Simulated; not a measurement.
# GaN/AlN: short-period superlattices, part 4 of 6

How do the layer thicknesses change the gap of GaN/AlN? The crystals are GaN wurtzite(0001) and AlN wurtzite(0001), on a common net of side 3.175 Å (-1.4 % and +1.4 % against typed lattice constants near PBE's). Layer spacings come from each crystal relaxed along the normal on that net, and the joins take bond lengths estimated from both crystals. The stacks are then relaxed. The first steps treat the bulk crystals alone. PBEsol has lattice constants of its own, so the true strain differs.

PBEsol DFT, plane waves, PAW files (the session's first sound run).

So far, gap on the k-mesh (eV): step 3 (the bulk crystal and its band edges, strain -0.014, crystal GaN wurtzite(0001)) 1.89; step 5 (the bulk crystal and its band edges, strain 0.0144, crystal AlN wurtzite(0001)) 3.70.

## (8) Minibands and complex bands along the stacking, atomic layers of each crystal 16×16, gap between the searched band edges 1.81112 eV

This step: PBEsol DFT, plane waves, PAW files; complex bands by layer matching along the plane's normal.

The whole cell is now the period, so open channels are minibands and Im kz is the decay through the stack.

input.yaml

```yaml
crystal:
  lattice:
    - [3.175, 0.0, 0.0]
    - [-1.5875, 2.749630657, 0.0]
    - [0.0, 0.0, 40.4476726476]
  atoms:
    - { symbol: "N", position: [0.3333333333, 0.6666666667, 0.0003026807] }
    - { symbol: Ga, position: [0.6666666667, 0.3333333333, 0.0160434534] }
    - { symbol: "N", position: [0.6666666667, 0.3333333333, 0.0645294187] }
    - { symbol: Ga, position: [0.3333333333, 0.6666666667, 0.080041215] }
    - { symbol: "N", position: [0.3333333333, 0.6666666667, 0.1285373705] }
    - { symbol: Ga, position: [0.6666666667, 0.3333333333, 0.1440504239] }
    - { symbol: "N", position: [0.6666666667, 0.3333333333, 0.1925426726] }
    - { symbol: Ga, position: [0.3333333333, 0.6666666667, 0.2080518679] }
    - { symbol: "N", position: [0.3333333333, 0.6666666667, 0.2565428657] }
    - { symbol: Ga, position: [0.6666666667, 0.3333333333, 0.272051722] }
    - { symbol: "N", position: [0.6666666667, 0.3333333333, 0.3205443375] }
    - { symbol: Ga, position: [0.3333333333, 0.6666666667, 0.3360558587] }
    - { symbol: "N", position: [0.3333333333, 0.6666666667, 0.3845525617] }
    - { symbol: Ga, position: [0.6666666667, 0.3333333333, 0.4000607393] }
    - { symbol: "N", position: [0.6666666667, 0.3333333333, 0.4485529394] }
    - { symbol: Ga, position: [0.3333333333, 0.6666666667, 0.4641498089] }
    - { symbol: "N", position: [0.3333333333, 0.6666666667, 0.5127297695] }
    - { symbol: Al, position: [0.6666666667, 0.3333333333, 0.5265539763] }
    - { symbol: "N", position: [0.6666666667, 0.3333333333, 0.5735080851] }
    - { symbol: Al, position: [0.3333333333, 0.6666666667, 0.587543783] }
    - { symbol: "N", position: [0.3333333333, 0.6666666667, 0.6344730256] }
    - { symbol: Al, position: [0.6666666667, 0.3333333333, 0.6485062631] }
    - { symbol: "N", position: [0.6666666667, 0.3333333333, 0.6954382578] }
    - { symbol: Al, position: [0.3333333333, 0.6666666667, 0.7094760315] }
    - { symbol: "N", position: [0.3333333333, 0.6666666667, 0.7564091576] }
    - { symbol: Al, position: [0.6666666667, 0.3333333333, 0.7704474037] }
    - { symbol: "N", position: [0.6666666667, 0.3333333333, 0.8173804672] }
    - { symbol: Al, position: [0.3333333333, 0.6666666667, 0.8314160246] }
    - { symbol: "N", position: [0.3333333333, 0.6666666667, 0.8783469193] }
    - { symbol: Al, position: [0.6666666667, 0.3333333333, 0.8923812185] }
    - { symbol: "N", position: [0.6666666667, 0.3333333333, 0.9393132765] }
    - { symbol: Al, position: [0.3333333333, 0.6666666667, 0.9533032989] }
kpoints:
  mp_grid: { grid: [12, 12, 2] }
scf:
  occupations: { method: fixed }
  max_iter: 120
hamiltonian:
  xc: pbesol
output:
  eigenvalues: true
  transmission:
    leads: [[0, 0]]
    kpoints: [[0.0, 0.0], [0.5, 0.0]]
    e_range: [-1.5, 3.31]
    de: 0.07
```

On the command line:

```sh
$ dft run input.yaml --threads 4 --pin off --max-ram 10240MiB --backend cpu --events-out ev --progress --plain --runs-dir out
```

Numbers of over 12 decimals in the logs are rounded to 6 here.

What it wrote:

```text
[...]
Crystal: 32 atoms, lattice volume = 353.111 Å³
Basis set: ecut = 420 eV, 6903 PW (Γ)
Bands: 136, of which v1, the nominal top of the filled ones, is band 104 counted from 1 (103 counted from 0)
Symmetry: 6 space group operations
[...]
k-points: 38 of 288 (time reversal used)
[...]
SCF iter   1: F=—  HF=-40230.359567 eV  |F-HF|=—  |Δ(HF+E_count)|=         —  Δρ=1.15e-2  dr2=4.83e-1  ethr=1.77e-3  ⟨swp⟩=4.6  Hψ=17411  notcnv=0  defer=1111
[...]
SCF iter   8: F=-40230.219027 eV  HF=-40230.219027 eV  |F-HF|=5.71e-9  |Δ(HF+E_count)|=  7.35e-10  Δρ=2.72e-6  dr2=2.47e-8  ethr=4.81e-11  ⟨swp⟩=13.9  Hψ=27480  notcnv=0
SCF 1 converged in 8 iterations: F = -40230.219027 eV  dr2 = 2.47e-8
[...]
transmission: 54 of 108 steps passed
transmission: 108 of 108 steps passed
SCF converged after 8 iterations
Free energy (F): -40230.219027 eV
[...]
Internal energy: -40230.219027 eV  (E = F + TS)
E sigma→0 (E₀):  -40230.219027 eV
Fermi energy:    8.792645 eV
[...]
--- Band table (eV; the first three rows and the last of 38) ---
  k-point 0: bands = [... 100 lower, 8.5288, 8.5288, 8.7926, 8.7926, 10.6038, 11.2389, 11.7341, 12.1454, ... 28 higher]
  k-point 1: bands = [... 100 lower, 8.5288, 8.5288, 8.7926, 8.7926, 10.6070, 11.2247, 11.7950, 12.0145, ... 28 higher]
  k-point 2: bands = [... 100 lower, 8.4456, 8.4555, 8.5224, 8.7186, 11.0830, 11.6352, 12.1023, 12.4758, ... 28 higher]
  k-point 37: bands = [... 100 lower, 7.0531, 7.0635, 7.4273, 7.4665, 12.9959, 13.4364, 13.7477, 13.8922, ... 28 higher]
--- Transmission ---
  basis      : 85 plane waves across, 54 finite elements along
  points     : 2, as listed
  energies   : 69 from -1.500000 to 3.260000 eV about the Fermi level, 0.070000 eV apart; the leads are filled to 0.905566 eV, and channels, transmission and decay are at 0.880000 eV
  crystal 0  : N16Ga8Al8, at the sites [0, 0], period 40.4477 Å: whole cells are its period
    offset         : up to 0.0000 Å between an atom of the period and one for which it stands
    channels       : 0.000000e0 a spin
    conductance    : none, the energies end too early or step too widely for 300 K: set another output.transmission.e_range or a lower de, or, where they end at an eighth of basis.ecutwfc, a higher one
    slowest decay  : 0.1869 /Å at (0.0000, 0.0000)
```

The job ended after 88 s (4 threads of Arm Neoverse V1, shared host; peak memory 2.1 GiB; 5.7 min of CPU time).

This step gave:

| Property | Result |
| --- | --- |
| decay constant at the filling level, zone centre | 0.1869 Å⁻¹ |
| decay constant at the filling level, slowest listed point | 0.1869 Å⁻¹ |

Lower lead, k parallel (0, 0); values up to 0.4456 1/Å, a degenerate pair printed once or twice; energies at which all values exceed this have no row. Im kz of the slowest decaying states against energy, zero at the highest filled level on the SCF mesh:

```
energy (eV)  decay 1 (Å⁻¹)  decay 2 (Å⁻¹)
    -1.5000          0.229              -
    -1.2200          0.163              -
    -1.0100        0.00744          0.163
    -0.7300         0.0307          0.260
    -0.5200         0.0696          0.327
    -0.2400         0.0753          0.414
    -0.0300          0.129              -
     0.2500          0.161              -
     0.5300          0.179              -
     0.7400          0.185              -
     1.0200          0.186              -
     1.2300          0.180              -
     1.5100          0.160              -
     1.7200          0.122              -
     2.0000          0.119              -
     2.2800          0.101              -
     2.4900         0.0625              -
     2.7700         0.0732              -
     2.9800              -              -
```

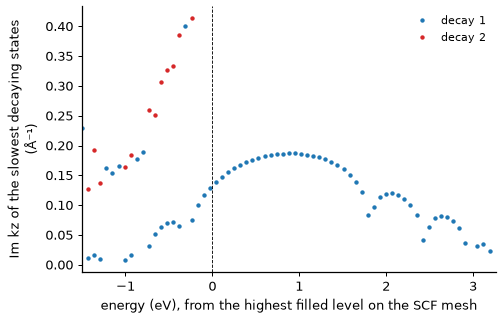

Im kz of the slowest decaying states, plotted against energy.

Lower lead, k parallel (0.5, 0); values up to 0.4456 1/Å, a degenerate pair printed once or twice; energies at which all values exceed this have no row. The Im kz of the slowest decaying states by energy, zero at the highest filled level on the SCF mesh:

```csv
energy (eV),decay 1 (Å⁻¹),decay 2 (Å⁻¹),decay 3 (Å⁻¹)
-1.5000,0.0655,0.101,0.121
-1.2200,0.215,0.217,-
-1.0100,0.251,0.282,-
-0.7300,0.283,0.397,-
-0.5200,0.301,-,-
-0.2400,0.320,-,-
-0.0300,0.330,-,-
0.2500,0.341,-,-
0.5300,0.348,-,-
0.7400,0.350,-,-
1.0200,0.351,-,-
1.2300,0.350,-,-
1.5100,0.345,-,-
1.7200,0.339,-,-
2.0000,0.329,-,-
2.2800,0.314,-,-
2.4900,0.300,-,-
2.7700,0.277,-,-
2.9800,0.254,-,-
3.2600,0.213,-,-
```

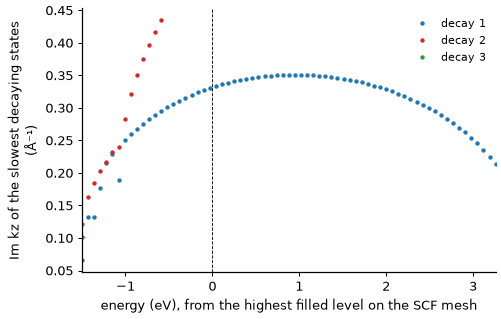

Im kz of the slowest decaying states against energy.

At the listed wavevectors the last open channel is at -0.31 eV and the next at +2.98 eV on the grid, wider than the gap, since narrow bands can fall between grid energies. At +0.88 eV, the grid energy nearest the filling level (the middle of the gap on the SCF mesh), the slowest state at the listed wavevectors decays with κ = 0.187 Å⁻¹, its amplitude falling by e over 5.4 Å.

## (9) Relaxing the interfaces, stack GaN 4 / AlN 8, atomic layers of each crystal 4×8

This step: PBEsol DFT, plane waves, PAW files.

System of this step: GaN (4) / AlN (8). The cell holds 12 atoms: 6 N, 2 Ga and 4 Al. Cell: a = 3.175 Å, b = 3.175 Å, c = 15.033 Å, α = 90.0°, β = 90.0°, γ = 120.0°. Regions: 0: GaN, 4 atoms (2 N and 2 Ga); 1: AlN, 8 atoms (4 N and 4 Al). The structure's axis is c.

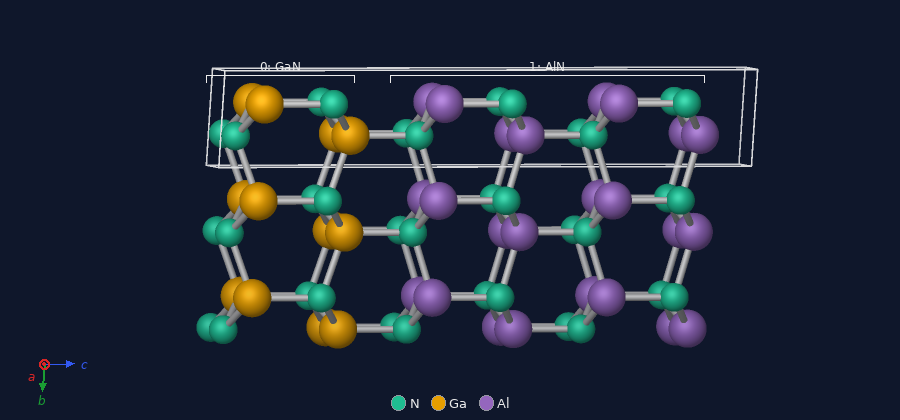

The cell of this step (nitrogen teal, gallium orange, aluminium purple). 2×3×1 cells are drawn.

The stack is relaxed at a fixed cell, since the spacings at the joins were only estimated. The total length stays as laid.

input.yaml

```yaml
crystal:
  lattice:
    - [3.175, 0.0, 0.0]
    - [-1.5875, 2.749630657, 0.0]
    - [0.0, 0.0, 15.0326247504]
  atoms:
    - { symbol: "N", position: [0.3333333333, 0.6666666667, 0.0] }
    - { symbol: Ga, position: [0.6666666667, 0.3333333333, 0.0428153349] }
    - { symbol: "N", position: [0.6666666667, 0.3333333333, 0.1726648426] }
    - { symbol: Ga, position: [0.3333333333, 0.6666666667, 0.2154801775] }
    - { symbol: "N", position: [0.3333333333, 0.6666666667, 0.3442391373] }
    - { symbol: Al, position: [0.6666666667, 0.3333333333, 0.380903524] }
    - { symbol: "N", position: [0.6666666667, 0.3333333333, 0.507906716] }
    - { symbol: Al, position: [0.3333333333, 0.6666666667, 0.5445711027] }
    - { symbol: "N", position: [0.3333333333, 0.6666666667, 0.6715742946] }
    - { symbol: Al, position: [0.6666666667, 0.3333333333, 0.7082386814] }
    - { symbol: "N", position: [0.6666666667, 0.3333333333, 0.8352418733] }
    - { symbol: Al, position: [0.3333333333, 0.6666666667, 0.8719062601] }
kpoints:
  mp_grid: { grid: [12, 12, 2] }
scf:
  occupations: { method: fixed }
  max_iter: 120
hamiltonian:
  xc: pbesol
output:
  eigenvalues: false
  forces: true
relax:
  f_tol: 0.02
  max_steps: 40
```

What it wrote:

```text
[...]
Crystal: 12 atoms, lattice volume = 131.236 Å³
Basis set: ecut = 420 eV, 2559 PW (Γ), exchange–correlation on 48×48×216 points (8 copies of the dense FFT grid, shifted against one another)
Bands: 46, of which v1, the nominal top of the filled ones, is band 34 counted from 1 (33 counted from 0)
Symmetry: 6 space group operations
[...]
k-points: 38 of 288 (time reversal used)
[...]
SCF iter   1: F=—  HF=-11869.445551 eV  |F-HF|=—  |Δ(HF+E_count)|=         —  Δρ=1.10e-2  dr2=1.76e-1  ethr=1.77e-3  ⟨swp⟩=4.8  Hψ=6289  notcnv=0  defer=351
[...]
SCF iter   6: F=-11869.394888 eV  HF=-11869.394888 eV  |F-HF|=4.61e-8  |Δ(HF+E_count)|=   2.05e-7  Δρ=2.91e-5  dr2=1.04e-6  ethr=1.47e-8  ⟨swp⟩=4.0  Hψ=5053  notcnv=0
SCF 1 converged in 6 iterations: F = -11869.394888 eV  dr2 = 1.04e-6
[...]
relax step   1: F+E_penalty+E_count = -11869.39488815 eV  Δ(F+E_penalty+E_count) = +0.000e0 eV  max|allowed force component| = 6.411e-1 eV/Å  Δτ_max = 0.0000 Å  (6 SCF iters, dr2 threshold 1.00e-5 eV, accepted)
[...]
SCF iter   4: F=-11869.408483 eV  HF=-11869.408496 eV  |F-HF|=1.28e-5  |Δ(HF+E_count)|=   1.54e-5  Δρ=9.61e-5  dr2=1.94e-5  ethr=3.78e-8  ⟨swp⟩=2.8  Hψ=5665  notcnv=0
SCF 2 converged in 4 iterations: F = -11869.408483 eV  dr2 = 1.94e-5
relax step   2: F+E_penalty+E_count = -11869.40848297 eV  Δ(F+E_penalty+E_count) = -1.359e-2 eV  max|allowed force component| = 2.606e-1 eV/Å  Δτ_max = 0.0182 Å  (4 SCF iters, dr2 threshold 2.57e-5 eV, accepted)
SCF iter   1: F=—  HF=-11869.413025 eV  |F-HF|=—  |Δ(HF+E_count)|=         —  Δρ=1.67e-3  dr2=3.08e-3  ethr=3.26e-5  ⟨swp⟩=3.1  Hψ=3560  notcnv=0  defer=114
[...]
SCF iter   5: F=-11869.412133 eV  HF=-11869.412135 eV  |F-HF|=1.70e-6  |Δ(HF+E_count)|=   1.63e-6  Δρ=3.09e-5  dr2=1.32e-6  ethr=6.24e-9  ⟨swp⟩=4.0  Hψ=5483  notcnv=0
SCF 3 converged in 5 iterations: F = -11869.412133 eV  dr2 = 1.32e-6
relax step   3: F+E_penalty+E_count = -11869.41213322 eV  Δ(F+E_penalty+E_count) = -3.650e-3 eV  max|allowed force component| = 1.054e-2 eV/Å  Δτ_max = 0.0098 Å  (5 SCF iters, dr2 threshold 4.24e-6 eV, accepted)
[...]
SCF iter   4: F=-11869.412134 eV  HF=-11869.412134 eV  |F-HF|=2.99e-8  |Δ(HF+E_count)|=   3.50e-9  Δρ=5.00e-6  dr2=4.20e-8  ethr=1.47e-10  ⟨swp⟩=4.0  Hψ=4610  notcnv=0
SCF 4 converged in 4 iterations: F = -11869.412134 eV  dr2 = 4.20e-8
relax step   4: F+E_penalty+E_count = -11869.41213431 eV  Δ(F+E_penalty+E_count) = -1.092e-6 eV  max|allowed force component| = 1.108e-2 eV/Å  Δτ_max = 0.0000 Å  (4 SCF iters, accepted)
SCF converged after 4 iterations
Free energy (F): -11869.412134 eV
[...]
Internal energy: -11869.412134 eV  (E = F + TS)
E sigma→0 (E₀):  -11869.412134 eV
Fermi energy:    7.959627 eV
[...]
--- Forces (eV/Å), atoms counted from 1 ---
  atom   1  N      0.00000000     0.00000000    -0.00372091
  atom   2  Ga     0.00000000     0.00000000     0.01108022
  atom   3  N      0.00000000     0.00000000    -0.00538978
  atom   4  Ga    -0.00000000     0.00000000    -0.00870445
  atom   5  N      0.00000000     0.00000000     0.00567500
  atom   6  Al    -0.00000000     0.00000000    -0.00030672
  atom   7  N      0.00000000     0.00000000    -0.00316759
  atom   8  Al     0.00000000     0.00000000     0.00571613
  atom   9  N      0.00000000     0.00000000    -0.00498528
  atom  10  Al     0.00000000     0.00000000     0.00515245
  atom  11  N      0.00000000     0.00000000    -0.00185691
  atom  12  Al     0.00000000     0.00000000     0.00050061
  max |Σ_I F_I| component: 7.22e-6 eV/Å
--- Relaxed structure (4 steps of the walk, 4 accepted, 0 SCFs on fresh bases) ---
  F+E_penalty+E_count = -11869.41213431 eV   max|allowed force component| = 1.108e-2 eV/Å
  atoms:
    - { symbol: N, position: [0.333333, 0.666667, -0.000574294] }
    - { symbol: Ga, position: [0.666667, 0.333333, 0.041448] }
    - { symbol: N, position: [0.666667, 0.333333, 0.172139] }
    - { symbol: Ga, position: [0.333333, 0.666667, 0.213773] }
    - { symbol: N, position: [0.333333, 0.666667, 0.344697] }
    - { symbol: Al, position: [0.666667, 0.333333, 0.381520] }
    - { symbol: N, position: [0.666667, 0.333333, 0.507995] }
    - { symbol: Al, position: [0.333333, 0.666667, 0.545362] }
    - { symbol: N, position: [0.333333, 0.666667, 0.671761] }
    - { symbol: Al, position: [0.666667, 0.333333, 0.709115] }
    - { symbol: N, position: [0.666667, 0.333333, 0.835520] }
    - { symbol: Al, position: [0.333333, 0.666667, 0.872786] }
[...]
```

The job ended after 13 s (4 threads; peak memory 0.52 GiB).

Step by step:

```
step  energy less that of the first step (eV)  largest force component (eV/Å)
   1                                   0.0000                          0.6411
   2                                  -0.0136                          0.2606
   3                                  -0.0172                          0.0105
   4                                  -0.0172                          0.0111
```

Forces are held to the 6 operations that the run works with; a distortion that breaks them can't arise in this run.

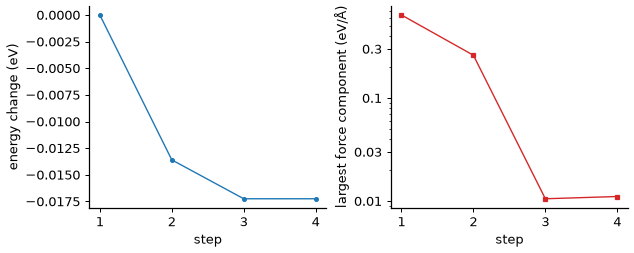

Energy and largest force along the relaxation.

The atoms that moved most (Å):

```
atom     dx     dy      dz  length
 Ga4  0.000  0.000  -0.026   0.026
 Ga2  0.000  0.000  -0.021   0.021
Al12  0.000  0.000   0.013   0.013
Al10  0.000  0.000   0.013   0.013
 Al8  0.000  0.000   0.012   0.012
 Al6  0.000  0.000   0.009   0.009
  N1  0.000  0.000  -0.009   0.009
  N3  0.000  0.000  -0.008   0.008
```

Final coordinates:

```cif
data_structure
_symmetry_space_group_name_H-M 'P 1'
_symmetry_Int_Tables_number 1
_cell_length_a 3.1750
_cell_length_b 3.1750
_cell_length_c 15.0326
_cell_angle_alpha 90.000
_cell_angle_beta 90.000
_cell_angle_gamma 120.000
_cell_volume 131.24
loop_
_atom_site_label
_atom_site_type_symbol
_atom_site_fract_x
_atom_site_fract_y
_atom_site_fract_z
_atom_site_occupancy
N1 N 0.33333 0.66667 0.99943 1
Ga2 Ga 0.66667 0.33333 0.04145 1
N3 N 0.66667 0.33333 0.17214 1
Ga4 Ga 0.33333 0.66667 0.21377 1
N5 N 0.33333 0.66667 0.34470 1
Al6 Al 0.66667 0.33333 0.38152 1
N7 N 0.66667 0.33333 0.50800 1
Al8 Al 0.33333 0.66667 0.54536 1
N9 N 0.33333 0.66667 0.67176 1
Al10 Al 0.66667 0.33333 0.70911 1
N11 N 0.66667 0.33333 0.83552 1
Al12 Al 0.33333 0.66667 0.87279 1
```

Numbers from this step:

* free energy: -11869.4121 eV
* Fermi energy: 7.960 eV

The largest force component on a free atom ends at 0.011 eV/Å.

## (10) Band edges of the superlattice, atomic layers of each crystal 4×8

Another period, with its own band edges.

input.yaml

```yaml
crystal:
  lattice:
    - [3.175, 0.0, 0.0]
    - [-1.5875, 2.749630657, 0.0]
    - [0.0, 0.0, 15.0326247504]
  atoms:
    - { symbol: "N", position: [0.3333333333, 0.6666666667, -0.0005742941] }
    - { symbol: Ga, position: [0.6666666667, 0.3333333333, 0.0414480592] }
    - { symbol: "N", position: [0.6666666667, 0.3333333333, 0.1721386864] }
    - { symbol: Ga, position: [0.3333333333, 0.6666666667, 0.2137731461] }
    - { symbol: "N", position: [0.3333333333, 0.6666666667, 0.3446969026] }
    - { symbol: Al, position: [0.6666666667, 0.3333333333, 0.3815199275] }
    - { symbol: "N", position: [0.6666666667, 0.3333333333, 0.5079952392] }
    - { symbol: Al, position: [0.3333333333, 0.6666666667, 0.5453622849] }
    - { symbol: "N", position: [0.3333333333, 0.6666666667, 0.6717610514] }
    - { symbol: Al, position: [0.6666666667, 0.3333333333, 0.7091149917] }
    - { symbol: "N", position: [0.6666666667, 0.3333333333, 0.8355197905] }
    - { symbol: Al, position: [0.3333333333, 0.6666666667, 0.8727861589] }
kpoints:
  mp_grid: { grid: [12, 12, 2] }
  band_path: { path: [VBM, CBM], npoints: 24 }
scf:
  occupations: { method: fixed }
  max_iter: 120
hamiltonian:
  xc: pbesol
output:
  eigenvalues: true
  write_potential: true
  write_density: true
  volumetric_format: npy
```

What it wrote:

```text
[...]
Crystal: 12 atoms, lattice volume = 131.236 Å³
Basis set: ecut = 420 eV, 2559 PW (Γ)
Bands: 46, of which v1, the nominal top of the filled ones, is band 34 counted from 1 (33 counted from 0)
Symmetry: 6 space group operations
[...]
k-points: 38 of 288 (time reversal used)
[...]
SCF iter   1: F=—  HF=-11869.461801 eV  |F-HF|=—  |Δ(HF+E_count)|=         —  Δρ=1.10e-2  dr2=1.72e-1  ethr=1.77e-3  ⟨swp⟩=4.7  Hψ=6255  notcnv=0  defer=347
[...]
SCF iter   8: F=-11869.412165 eV  HF=-11869.412165 eV  |F-HF|=9.51e-10  |Δ(HF+E_count)|=   1.25e-8  Δρ=2.18e-6  dr2=5.22e-9  ethr=1.47e-10  ⟨swp⟩=2.9  Hψ=3376  notcnv=0
SCF 1 converged in 8 iterations: F = -11869.412165 eV  dr2 = 5.22e-9
[...]
SCF converged after 8 iterations
Free energy (F): -11869.412165 eV
[...]
Internal energy: -11869.412165 eV  (E = F + TS)
E sigma→0 (E₀):  -11869.412165 eV
Fermi energy:    7.959603 eV
[...]
--- Band table (eV; the first three rows and the last of 38) ---
  k-point 0: bands = [... 30 lower, 7.4823, 7.8719, 7.9596, 7.9596, 10.8203, 12.2707, 12.4454, 13.0449, ... 8 higher]
  k-point 1: bands = [... 30 lower, 7.4909, 7.4909, 7.9586, 7.9586, 11.1017, 11.7903, 12.5976, 13.2362, ... 8 higher]
  k-point 2: bands = [... 30 lower, 7.3838, 7.5504, 7.8255, 7.8823, 11.2762, 12.6237, 12.7212, 13.3592, ... 8 higher]
  k-point 37: bands = [... 30 lower, 5.7085, 5.7522, 6.8422, 6.8534, 13.0571, 13.3344, 14.7108, 14.7363, ... 8 higher]
```

Wall time 17 s (4 threads); peak memory 0.5 GiB; 65 s of CPU time.

Numbers from this step:

```yaml
free_energy: -11869.4122 eV
gap_on_the_k_mesh: 2.861 eV
gap_on_path: 2.861 eV, by band count; negative where bands overlap
edge_places_on_path: 0, 0 1/A along the path
```

Levels at VBM (eV): -6.53, -5.08, -4.79, -2.29, -1.95, -1.40, -1.40, -1.18, -1.18, -0.99, -0.99, -0.74, -0.74, -0.48, -0.48, -0.09, 0.00, 0.00, 2.86, 4.31, 4.49, 5.09, 5.67, 5.78.

The searched edges give 2.86 eV, as on the mesh.

Between step 7 and this run (12 atoms and atomic layers of each crystal 4×8) the value for the gap on the k-mesh moves from 1.81 eV to 2.86 eV.

[end of part 4 of 6]

[Logs are printed without paths, hosts, clocks, repeated set-up lines and the standing remarks that a program may print on its own settings, such as how far it seeks lower states.]

[Hosts, paths, dates, database ids (printed as entryN), source tags and the programs' standing remarks are cut or masked in the printed files.]
